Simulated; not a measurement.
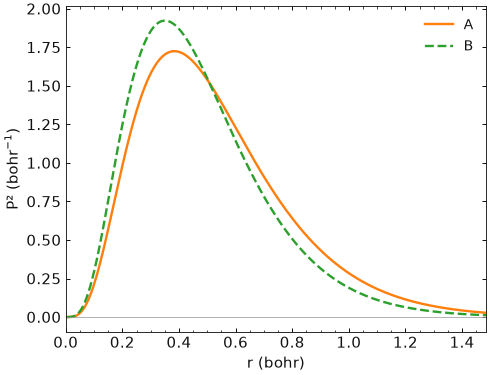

Two nuclei with the same 10 electrons, [Ne], were computed: P⁵⁺; Si⁴⁺. The calculation used the in-house radial solver at this level: scalar-relativistic Kohn-Sham, LB94 model potential, spin-unpolarised, spherical densities, finite nucleus.

The plot shows P² of the 2p orbital in both runs (large components where relativistic).

Q: Assign A and B.

Answer: A is Si⁴⁺ (⟨r⟩ = 0.530 bohr, eigenvalue −163.3 eV); B is P⁵⁺ (⟨r⟩ = 0.478 bohr, eigenvalue −216.2 eV). The larger nuclear charge pulls the orbital in.

Time and hardware: of two timed runs behind this, the shorter took 0.69 s of wall time and the longer 0.7 s, on one thread (processor not recorded).
